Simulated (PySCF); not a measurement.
**C$_{5}$H$_{15}$O$_{2}$PSi: density, localisation and related maps**

```yaml
atoms:
  - { symbol: C, position_ang: [-2.0806, 0.3189, 1.2983] }
  - { symbol: C, position_ang: [-0.8560, -0.4478, 0.8145] }
  - { symbol: C, position_ang: [-1.2304, -1.6670, -0.0131] }
  - { symbol: P, position_ang: [0.2498, 0.7412, -0.0765] }
  - { symbol: O, position_ang: [0.5941, 1.9204, 0.7348] }
  - { symbol: C, position_ang: [-0.6125, 1.3095, -1.6270] }
  - { symbol: O, position_ang: [0.1760, 2.3401, -2.1518] }
  - { symbol: C, position_ang: [1.7126, -0.1629, -0.6781] }
  - { symbol: Si, position_ang: [2.7152, -0.8417, 0.7869] }
  - { symbol: H, position_ang: [-1.7689, 1.2455, 1.7777] }
  - { symbol: H, position_ang: [-2.6461, -0.2717, 2.0171] }
  - { symbol: H, position_ang: [-2.7383, 0.5624, 0.4653] }
  - { symbol: H, position_ang: [-0.2689, -0.7568, 1.6892] }
  - { symbol: H, position_ang: [-1.7708, -1.3702, -0.9099] }
  - { symbol: H, position_ang: [-1.8734, -2.3262, 0.5684] }
  - { symbol: H, position_ang: [-0.3464, -2.2275, -0.3081] }
  - { symbol: H, position_ang: [-0.6777, 0.5294, -2.3864] }
  - { symbol: H, position_ang: [-1.6249, 1.6672, -1.3844] }
  - { symbol: H, position_ang: [0.4174, 2.9183, -1.4119] }
  - { symbol: H, position_ang: [1.4176, -0.9395, -1.3798] }
  - { symbol: H, position_ang: [2.2936, 0.5837, -1.2229] }
  - { symbol: H, position_ang: [4.0378, -1.1971, 0.2685] }
  - { symbol: H, position_ang: [2.8223, 0.1441, 1.8552] }
  - { symbol: H, position_ang: [2.0468, -2.0525, 1.2814] }
```

Geometry: GFN2-xTB.

Method: PySCF 2.14.0, PBE0/pcSseg-1, SCF density, gas phase, non-relativistic.

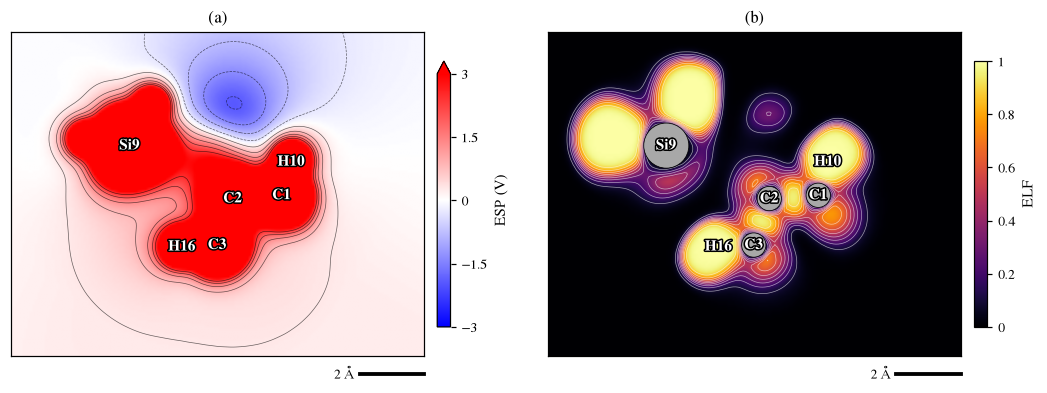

Figure 1. (a) molecular electrostatic potential; (b) ELF on the plane of atoms C2, C3 and H16. Grey discs cover the atomic cores in the ELF map.

Question: What do the fields say about this system?

Answer: The plane passes through C, Si and H nuclei.
C–C (1.52 Å): the ELF peaks at about 0.95 between the atoms (a covalent bond).
In this plane, outside the dense part of the molecule, the potential is most negative (−2.0 V) near O5, which lies off the plane.

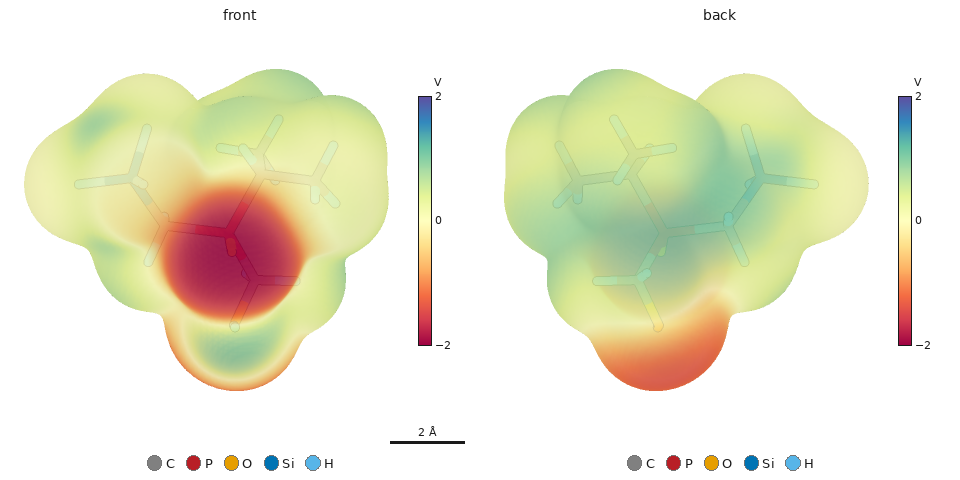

Figure 2. The molecular electrostatic potential painted on the density surface at 0.001 e/bohr³, seen from the front and from behind; the colour scale runs from red (negative) to blue (positive).

Question: Describe the electrostatic potential map.

Answer: The most negative region (about −2.0 V) lies over O5, the most positive (about +1.1 V) over H20. O5 is a likely acceptor of a hydrogen bond.

Question: What dipole moment does the calculation give?

Answer: Its dipole moment is 3.64 D.

Timing: the PBE0/pcSseg-1 NMR shielding run behind this (24 atoms in its input) took 73 s of wall time on one thread of Arm Neoverse V1, with a peak memory of 1.1 GiB. The host was shared, so the time is rough.
